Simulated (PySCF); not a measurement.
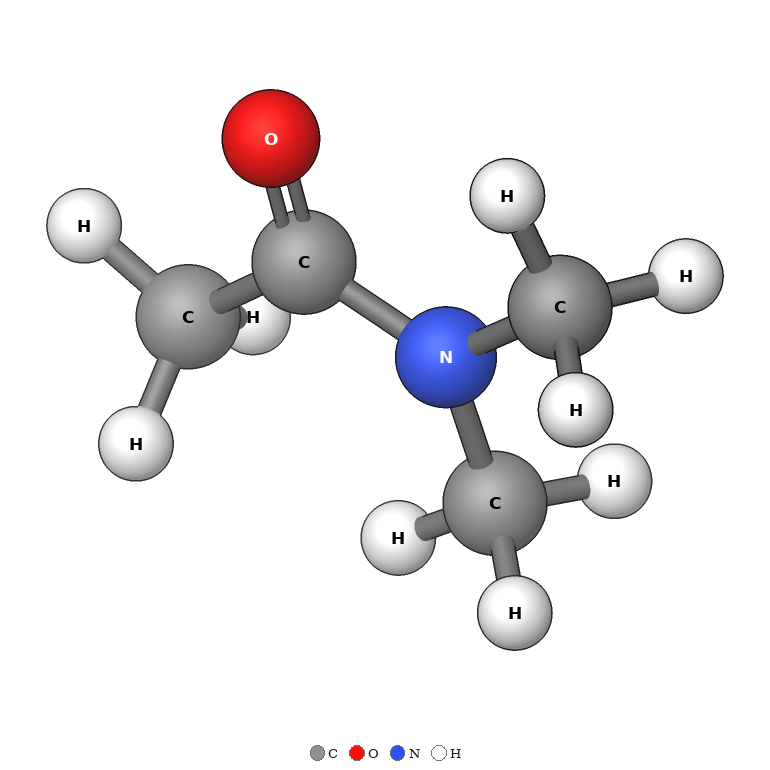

The picture comes from a calculation with PySCF.

The picture shows a molecular structure as a ball-and-stick model. Multiple sticks mark multiple bonds (one Kekulé form).

### Give the formula.

C₄H₉NO, 15 atoms: 4 carbon, 9 hydrogen, 1 nitrogen and 1 oxygen.

### Name some functional groups or characteristic bonds that it holds.

Among them: amide.

The PBE0-D3(BJ)/def2-SVP geometry optimisation behind this (15 atoms in its input) needed 56 s (wall time) on one thread (processor not recorded).
